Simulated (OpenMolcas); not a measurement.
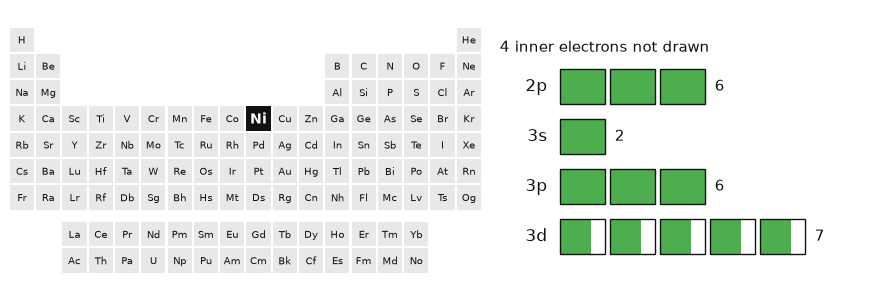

Figure 1. Left, the place of nickel in the periodic table; right, the outer shells of the leading configuration of the lowest level: a box for each of the 2l + 1 orbitals, shaded by the share of the shell that is filled, with the electron count at the right.

Ni³⁺ complex: multiconfigurational calculation (part 1 of 2)

Ni³⁺ with 6 ligands (F; tetragonal octahedron, 1.91 Å), neutralised by 6 outer point charges of +0.5 e, whose field is part of the energies. Computed at this level: state-averaged CASSCF, active space 7 electrons in the shell 3d, basis ANO-RCC-VDZP on the metal and ANO-RCC-VDZP on the ligands, DKH2 scalar Hamiltonian, spin-orbit coupling by RASSI with atomic mean-field integrals (OpenMolcas).

The input:
```
&GATEWAY
Coord
7

Ni 0.0 0.0 0.0
F 1.910000 0.000000 0.000000
F 0.000000 1.910000 0.000000
F -1.910000 0.000000 0.000000
F 0.000000 -1.910000 0.000000
F 0.000000 0.000000 1.776300
F 0.000000 0.000000 -1.776300
Basis=Ni.ANO-RCC-VDZP,F.ANO-RCC-VDZP
Group=XYZ
NoMove
AngMom=0.0 0.0 0.0
AMFI
RICD
XField
3 Angstrom 0
5.110000 0.000000 0.000000 0.500000
0.000000 5.110000 0.000000 0.500000
0.000000 0.000000 4.976300 0.500000
&SEWARD
&RASSCF
FileOrb=start.orb
Symmetry=1
Spin=4
nActEl=7 0 0
Inactive=18 21
Ras2=5 0
CIRoot=10 10 1
SDav=10
CIMx=300
Iter=150 100
PrWF=0.3
OrbListing=Nothing
MaxOrb=0
LevShft=1.0
>>> COPY $Project.JobIph JOB001
&RASSCF
FileOrb=start.orb
Symmetry=1
Spin=2
nActEl=7 0 0
Inactive=18 21
Ras2=5 0
CIRoot=40 40 1
SDav=40
CIMx=300
Iter=150 100
PrWF=0.3
OrbListing=Nothing
MaxOrb=0
LevShft=1.0
>>> COPY $Project.JobIph JOB002
&RASSI
NrOfJobIphs=2 10 40
1 2 3 4 5 6 7 8 9 10
1 2 3 4 5 6 7 8 9 10 11 12 13 14 15 16 17 18 19 20 21 22 23 24 25 26 27
28 29 30 31 32 33 34 35 36 37 38 39 40
IphNames
JOB001
JOB002
EJob
SpinOrbit
DIPRint=1.0
SOCoupling=1000.0
Subsets=2
Property=9
'ANGMOM' 1 'ANGMOM' 2 'ANGMOM' 3 'MLTPL  1' 1 'MLTPL  1' 2 'MLTPL  1' 3
'AMFI' 1 'AMFI' 2 'AMFI' 3
SOProperty=3
'ANGMOM' 1 'ANGMOM' 2 'ANGMOM' 3
```

The file start.orb holds starting orbitals from an earlier step. A driver script formed the levels outside the program, from RASSI's spin-orbit matrix and the active-space energies, averaged over the components of each term or state.

Hardware: 1 thread of Intel Xeon (Sapphire Rapids), 16 GiB of memory available, shared host.

Launched with:
```bash
OMP_NUM_THREADS=1 MOLCAS_MEM=2457 MOLCAS_PROJECT=a pymolcas a.inp > a.log  # once for each step of the input, in one work folder
```

Log (extracts):
```
--- SEWARD ---
Basis set label: NI.ANO-RCC...5S4P2D1F.

      Electronic valence basis set:
      ------------------
      Associated Effective Charge  28.000000 au
      Associated Actual Charge     28.000000 au
      Nuclear Model: Point charge

      Shell  nPrim  nBasis  Cartesian Spherical Contaminant
         s      21       5        X
         p      15       4        X
         d      10       2                 X
         f       6       1                 X
                  Relativistic Douglas-Kroll-Hess integrals:
                    - DKH order of Hamiltonian: 2
                    - DKH order of Properties : 0
                  Atomic mean-field integrals
--- RASSCF ---
Wave function specifications:
      -----------------------------

      Number of closed shell electrons          78
      Number of electrons in active shells       7
      Max number of holes in RAS1 space          0
      Max nr of electrons in RAS3 space          0
      Number of inactive orbitals               39
      Number of active orbitals                  5
      Number of secondary orbitals              74
      Spin quantum number                      1.5
      State symmetry                             1
Orbital specifications:
      -----------------------

      Symmetry species                           1   2
                                                ag  au
      Frozen orbitals                            0   0
      Inactive orbitals                         18  21
      Active orbitals                            5   0
      RAS1 orbitals                              0   0
      RAS2 orbitals                              5   0
      RAS3 orbitals                              0   0
      Secondary orbitals                        34  40
      Deleted orbitals                           0   0
      Number of basis functions                 57  61
      Number of CSFs                            10
      Number of root(s) required                10
      Iter CI   SX   CI       RASSCF       Energy    max ROT     max BLB   max BLB  Level Ln srch  Step   QN
          iter iter root      energy       change     param      element    value   shift minimum  type update
 Nr of preliminary CI iterations:   1
      Total energies have been shifted. Add                -2000.00 au
        1   1   10    0  -116.01041030    0.00E+00  -8.45E-02   21  27 1  5.94E-01*  1.69   0.00    SX    NO
        2   1   11    0  -116.95384325   -9.43E-01* -7.83E-02    4  32 2  1.50E-01*  1.20   0.00    SX    NO
        3   1   10    0  -117.10021215   -1.46E-01* -4.42E-02    5  33 2  4.75E-02*  1.08   0.00    SX    NO
        4   1   10    0  -117.11910531   -1.89E-02* -2.21E-02   10  40 1  2.28E-02*  1.04   0.00    SX    NO
        5   1    9    0  -117.12350940   -4.40E-03* -2.08E-02    6  30 1 -1.35E-02*  1.02   2.03    LS   YES
        6   1    9    0  -117.12503369   -1.52E-03* -4.51E-03    4  32 2 -7.73E-03*  1.01   1.09    QN   YES
        7   1    8    0  -117.12526473   -2.31E-04* -3.68E-03    6  30 1 -3.11E-03*  1.00   1.83    LS   YES
        8   1    8    0  -117.12532438   -5.96E-05*  9.36E-04   10  40 1 -1.72E-03*  1.00   1.02    QN   YES
        9   1    8    0  -117.12534977   -2.54E-05*  5.28E-04    6  30 1 -7.94E-04*  1.00   1.57    LS   YES
       10   1    8    0  -117.12535358   -3.81E-06* -2.95E-04   21  27 1  8.98E-04*  1.01   1.00    QN   YES
       11   1    7    0  -117.12535764   -4.06E-06* -1.96E-04    4  32 2  3.73E-04*  1.00   1.66    LS   YES
       12   1    7    0  -117.12535841   -7.70E-07* -1.58E-04   21  27 1 -3.88E-04*  1.00   1.00    QN   YES
       13   1    7    0  -117.12535890   -4.86E-07* -8.47E-05    4  32 2 -2.90E-04*  1.00   1.03    QN   YES
       14   1    6    0  -117.12535898   -8.03E-08* -3.42E-05    5  33 2 -5.39E-05   1.00   1.30    QN   YES
       15   1    5    0  -117.12535899   -9.63E-09   1.10E-05    6  30 1 -1.46E-05   1.00   1.21    QN   YES
      Convergence after 15 iterations
       16   1    5    0  -117.12535899   -1.30E-09   1.10E-05    6  34 2  9.37E-06   1.00   1.21    QN   YES
      Natural orbitals and occupation numbers for root  1
      sym 1:   1.916974   1.083026   1.000000   1.916974   1.083026
      Natural orbitals and occupation numbers for root  2
      sym 1:   1.916974   1.916974   1.083026   1.083026   1.000000
      Natural orbitals and occupation numbers for root  3
      sym 1:   1.883623   1.883623   1.000000   1.116377   1.116377
::    RASSCF root number  1 Total energy:  -2117.18736720
::    RASSCF root number  2 Total energy:  -2117.18736720
::    RASSCF root number  3 Total energy:  -2117.18412204
::    RASSCF root number  4 Total energy:  -2117.14594237
::    RASSCF root number  5 Total energy:  -2117.14594237
::    RASSCF root number  6 Total energy:  -2117.13413841
::    RASSCF root number  7 Total energy:  -2117.08948771
::    RASSCF root number  8 Total energy:  -2117.07320026
::    RASSCF root number  9 Total energy:  -2117.05301116
::    RASSCF root number 10 Total energy:  -2117.05301116
--- RASSCF ---
Wave function specifications:
      -----------------------------

      Number of closed shell electrons          78
      Number of electrons in active shells       7
      Max number of holes in RAS1 space          0
      Max nr of electrons in RAS3 space          0
      Number of inactive orbitals               39
      Number of active orbitals                  5
      Number of secondary orbitals              74
      Spin quantum number                      0.5
      State symmetry                             1
Orbital specifications:
      -----------------------

      Symmetry species                           1   2
                                                ag  au
      Frozen orbitals                            0   0
      Inactive orbitals                         18  21
      Active orbitals                            5   0
      RAS1 orbitals                              0   0
      RAS2 orbitals                              5   0
      RAS3 orbitals                              0   0
      Secondary orbitals                        34  40
      Deleted orbitals                           0   0
      Number of basis functions                 57  61
      Number of CSFs                            40
      Number of root(s) required                40
      Iter CI   SX   CI       RASSCF       Energy    max ROT     max BLB   max BLB  Level Ln srch  Step   QN
          iter iter root      energy       change     param      element    value   shift minimum  type update
 Nr of preliminary CI iterations:   1
      Total energies have been shifted. Add                -2000.00 au
        1   1    9    0  -116.99757168    0.00E+00  -1.21E-02   20  26 1 -1.38E-02*  1.03   0.00    SX    NO
        2   1    8    0  -116.99901237   -1.44E-03*  8.43E-03   12  23 1 -5.61E-03*  1.02   0.00    SX    NO
        3   1    8    0  -116.99953538   -5.23E-04* -4.86E-03   20  26 1 -3.96E-03*  1.02   0.00    SX    NO
        4   1    8    0  -116.99973936   -2.04E-04* -3.27E-03   12  23 1 -2.18E-03*  1.02   0.00    SX    NO
        5   1    8    0  -116.99982122   -8.19E-05* -4.79E-03   20  26 1 -1.35E-03*  1.01   2.50    LS   YES
        6   1    8    0  -116.99987424   -5.30E-05* -8.16E-04    8  32 2  1.68E-03*  1.01   1.17    QN   YES
        7   1    7    0  -116.99987808   -3.84E-06* -9.22E-05    7  34 2 -6.43E-04*  1.01   0.84    QN   YES
        8   1    7    0  -116.99987877   -6.96E-07* -9.97E-05   10  24 1 -2.33E-04*  1.01   1.39    QN   YES
        9   1    6    0  -116.99987897   -1.98E-07* -5.02E-05   10  24 1 -8.95E-05   1.01   1.34    QN   YES
       10   1    6    0  -116.99987900   -3.10E-08*  1.42E-05   23  29 1 -2.32E-05   1.01   1.18    QN   YES
       11   1    5    0  -116.99987900   -3.10E-09   9.29E-06   11  30 1 -1.77E-05   1.01   1.46    QN   YES
      Convergence after 11 iterations
       12   1    5    0  -116.99987900   -8.92E-10   9.29E-06   11  30 1 -8.93E-06   1.01   1.46    QN   YES
      Natural orbitals and occupation numbers for root  1
      sym 1:   1.975893   1.006096   1.975893   1.958642   0.083475
      Natural orbitals and occupation numbers for root  2
      sym 1:   1.942653   0.126991   1.942653   1.979618   1.008085
      Natural orbitals and occupation numbers for root  3
      sym 1:   1.034820   1.865548   1.953490   1.953490   0.192652
::    RASSCF root number  1 Total energy:  -2117.14298953
::    RASSCF root number  2 Total energy:  -2117.12280481
::    RASSCF root number  3 Total energy:  -2117.10558378
::    RASSCF root number  4 Total energy:  -2117.09506441
::    RASSCF root number  5 Total energy:  -2117.09506441
::    RASSCF root number  6 Total energy:  -2117.08697813
::    RASSCF root number  7 Total energy:  -2117.08635750
::    RASSCF root number  8 Total energy:  -2117.08635750
::    RASSCF root number  9 Total energy:  -2117.06858637
::    RASSCF root number 10 Total energy:  -2117.06858637
::    RASSCF root number 11 Total energy:  -2117.06438500
::    RASSCF root number 12 Total energy:  -2117.05164349
::    RASSCF root number 13 Total energy:  -2117.04022733
::    RASSCF root number 14 Total energy:  -2117.04022733
::    RASSCF root number 15 Total energy:  -2117.03555361
::    RASSCF root number 16 Total energy:  -2117.03085839
::    RASSCF root number 17 Total energy:  -2117.03085839
::    RASSCF root number 18 Total energy:  -2117.02640578
::    RASSCF root number 19 Total energy:  -2117.02031060
::    RASSCF root number 20 Total energy:  -2117.01569179
::    RASSCF root number 21 Total energy:  -2117.00491288
::    RASSCF root number 22 Total energy:  -2117.00002907
::    RASSCF root number 23 Total energy:  -2117.00002907
::    RASSCF root number 24 Total energy:  -2116.99883765
::    RASSCF root number 25 Total energy:  -2116.98997902
::    RASSCF root number 26 Total energy:  -2116.98997902
::    RASSCF root number 27 Total energy:  -2116.98750350
::    RASSCF root number 28 Total energy:  -2116.98532448
::    RASSCF root number 29 Total energy:  -2116.95797279
::    RASSCF root number 30 Total energy:  -2116.95797279
```

(Continued in part 2.) Outcome of the run: converged.

The OpenMolcas run behind this (7 atoms in its input) needed 20 s of wall time on one thread of Intel Xeon Platinum 8488C (Sapphire Rapids). The machine was shared with other jobs, which can slow a run.
